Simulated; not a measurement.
Single-point calculation, with input and output: ThH2

ThH2 (Fm-3m, 3 atoms in the cell), computed with DFT LDA, scalar-relativistic, plane waves, PAW, no spin polarisation.

The structure was built on a prototype by a generator; it need not be a known phase. It belongs to a series of runs on one base structure; here: volume × 1.020. Figures and captions count atoms from 1; the log counts them from 0 in places.

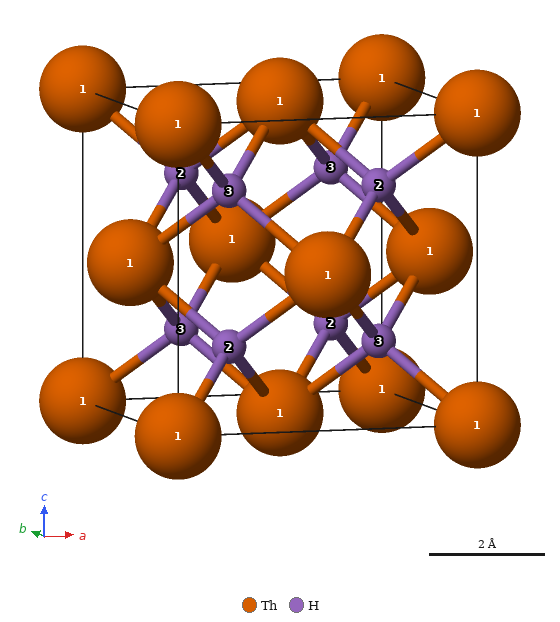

Fig. 1: The structure as given in the input (ball-and-stick view of the cell 4 times as large as that of the calculation, set on its symmetry axes, seen slightly off an axis; atoms are numbered from 1 in the order of the input). Near neighbours in the crystal (not all of them lie inside the picture): Th has 8 H at 2.37 Å; H has 4 Th at 2.37 Å.

Input file
```yaml
crystal:
  lattice:
    - [0.0, 2.7311449128, 2.7311449128]
    - [2.7311449128, 0.0, 2.7311449128]
    - [2.7311449128, 2.7311449128, 0.0]
  atoms:
    - { symbol: Th, position: [0.0, 0.0, 0.0] }
    - { symbol: H, position: [0.25, 0.25, 0.25] }
    - { symbol: H, position: [0.75, 0.75, 0.75] }
basis:
  ecutwfc: 420
  ecutrho_ratio: 4
kpoints:
  mp_grid: { grid: [10, 10, 10] }
hamiltonian:
  xc: lda
scf:
  occupations: { method: gaussian, width: 0.05 }
output:
  forces: true
  stress: true
  eigenvalues: true
```

Launch command:
```bash
dft run input.yaml --threads 4 --pin off --max-ram 4096MiB --backend cpu --events-out ev --progress --plain --runs-dir out
```

What the program printed
```
Engine: dft, aarch64-unknown-linux-gnu
Pseudopotentials: kind: paw
Pseudopotential: Th, paw, valence charge 12, recommended cutoff 420 eV (normal), Th.paw
Pseudopotential: H, paw, valence charge 1, recommended cutoff 420 eV (normal), H.paw
Functional definition: SPW92
  exchange = slater_x
  correlation = pw_c
Crystal: 3 atoms, lattice volume = 40.744 Å³
Basis set: ecut = 420 eV, 821 PW (Γ)
Bands: 11, of which v1, the nominal top of the filled ones, is band 7 counted from 1 (6 counted from 0)
Symmetry: 48 space group operations
Space group: Fm-3m (ITA 225), of the structure as read, at distance tolerance 3.4e-5 Å
k-points: 47 of 1000
Non-local potential: Th, projectors of the file, l = 0: 3, l = 1: 2, l = 2: 2, l = 3: 3
Non-local potential: H, projectors of the file, l = 0: 2, l = 1: 1
PAW form: soft (Blöchl's): semilocal exchange-correlation on the pseudo side does not see the compensation charge
PAW frozen core: Th, regenerated for the run's functional, and the local potential with it (the file was generated under x = pbe(κ = 0.804, μ = 0.2195149727645171), c = pbe(β = 0.06672455060314922))
PAW one-centre angular grid: Th, 590 points (default); XC on 64 Gauss nodes
PAW one-centre angular grid: H, 110 points (default); XC on 64 Gauss nodes
Initial density: superposition of atomic densities (neutral atoms: chi_scale 0, normalization atom), corrected by the library's trained network
Initial wavefunctions: pseudopotential atomic-orbital guess
Functional: x = slater, c = lda
SCF iter   1: F=—  HF=-12905.147943 eV  |F-HF|=—  |Δ(HF+E_count)|=         —  Δρ=9.79e-3  dr2=3.43e-2  ethr=1.77e-3  ⟨swp⟩=4.0  Hψ=2588  notcnv=0
preconditioner: auto → none  [metal: Δε(μ)=0.019 eV  Ē_g=11.997 eV  σ=0.050 eV  W_gap=0.20  n_scr=8 (ndim 8)  ℏωp=20.2 eV  f_vac=0.000  D(μ)=1.93/eV (n_scr^D=14)  sad-step TF]
SCF iter   2: F=—  HF=-12905.138448 eV  |F-HF|=—  |Δ(HF+E_count)|=   9.49e-3  Δρ=4.60e-3  dr2=7.68e-3  ethr=2.45e-4  ⟨swp⟩=2.4  Hψ=1147  notcnv=0
SCF iter   3: F=—  HF=-12905.135707 eV  |F-HF|=—  |Δ(HF+E_count)|=   2.74e-3  Δρ=3.07e-4  dr2=2.07e-5  ethr=5.48e-5  ⟨swp⟩=2.0  Hψ=846  notcnv=0
SCF iter   4: F=—  HF=-12905.135734 eV  |F-HF|=—  |Δ(HF+E_count)|=   2.65e-5  Δρ=1.26e-4  dr2=6.87e-6  ethr=1.48e-7  ⟨swp⟩=2.0  Hψ=857  notcnv=0
iter 5 did not close the SCF: its close was put off for the readings that it lacked (scf_convergence_deferred on its scf_iter line)
SCF iter   5: F=-12905.135732 eV  HF=-12905.135732 eV  |F-HF|=8.46e-9  |Δ(HF+E_count)|=   1.65e-6  Δρ=1.83e-5  dr2=7.24e-8  ethr=4.91e-8  ⟨swp⟩=2.0  Hψ=799  notcnv=0
SCF iter   6: F=-12905.135732 eV  HF=-12905.135732 eV  |F-HF|=3.45e-9  |Δ(HF+E_count)|=  7.28e-11  Δρ=2.99e-6  dr2=5.05e-9  ethr=5.17e-10  ⟨swp⟩=3.0  Hψ=1998  notcnv=0
SCF 1 converged in 6 iterations: F = -12905.135732 eV  dr2 = 5.05e-9
  greatest PAW one-centre occupation: 0.981 electrons in one spin orbital (limit 2), on the Th atom at site 0 (counted from 0), in its partial waves of l = 0
SCF converged after 6 iterations
Free energy (F): -12905.135732 eV
Harris-Foulkes:  -12905.135732 eV  (|F-HF|=3.45e-9)
Internal energy: -12905.133274 eV  (E = F + TS)
E sigma→0 (E₀):  -12905.134503 eV
Entropy (-TS):   -0.002458 eV (-0.819 meV/atom)
Fermi energy:    12.958512 eV
--- Per-component energies (eV) ---
  E_band       = -31.689792
  E_kinetic    = 252.333666
  E_local      = -385.059526  (includes V_loc(G=0)·N_el)
  E_nonlocal   = 163.486346
  E_hartree    = 94.879022
  E_xc         = -404.543104
  E_vxc        = -202.668126  (∫ρ·V_xc dr)
  E_paw        = -11690.537989  (= ΣΔE_a)
  E_vpaw       = -49.539013  (= ΣTr[D̂ρ^β])
  E_aug_tail   = -0.002302  (compensation charges beyond the density's cutoff)
  E_ewald      = -935.930266
  E_core_change = 0.240879  (= ΣΔE_core)
  E_smearing   = -0.002458  (= −TS)
  E_closure    = 0.000000  (closes the sum)
  Σ components = -12905.135732   (vs F -12905.135732, Δ=0.00e0)
--- Forces (eV/Å), atoms counted from 1 ---
  atom   1  Th     0.00000000     0.00000000    -0.00000000
  atom   2  H      0.00000000     0.00000000     0.00000000
  atom   3  H     -0.00000000     0.00000000     0.00000000
  max |Σ_I F_I| component: 7.23e-20 eV/Å
--- Stress (GPa, compression-positive) ---
       -3.118044       0.000000       0.000000
       -0.000000      -3.118044      -0.000000
        0.000000       0.000000      -3.118044
  P = ⅓ Tr σ = -3.1180 GPa (-31.180 kbar)
--- Band table (eV; the first three rows and the last of 47) ---
  k-point 0: bands = ["-27.3366", "-4.5639", "-4.5639", "-4.5639", "4.6240", "8.8396", "12.8285", "12.8285", "12.8285", "14.0475", "14.0475"]
  k-point 1: bands = ["-27.3277", "-4.7352", "-4.5814", "-4.5814", "4.9309", "8.5668", "12.9015", "12.9015", "13.2014", "13.9780", "14.0185"]
  k-point 2: bands = ["-27.3042", "-5.1461", "-4.6269", "-4.6269", "5.6261", "8.1856", "13.0327", "13.0327", "13.4613", "13.9641", "13.9641"]
  k-point 46: bands = ["-27.2103", "-5.7217", "-5.4194", "-5.0656", "7.5783", "8.6059", "10.9436", "12.9702", "14.1596", "14.1639", "14.8088"]
```

Summary

| quantity | value |
| --- | --- |
| outcome | converged |
| space group (tolerance 0.01 Å) | Fm-3m (225) |
| electrons treated | 14 |
| free energy | −12905.1357 eV |
| Fermi energy | 12.959 eV |
| gap on the k-point mesh | none (metallic) |
| pressure | −3.12 GPa |
| largest force (length of the vector) | under 0.001 eV/Å |
| hardware | 4 threads of Arm Neoverse N1, 98 GiB of memory available, shared host |
| wall time | 1 s (CPU time 2.6 s) |
| peak memory | 0.32 GiB |

Notes

Spin–orbit coupling is left out, which matters for Th.
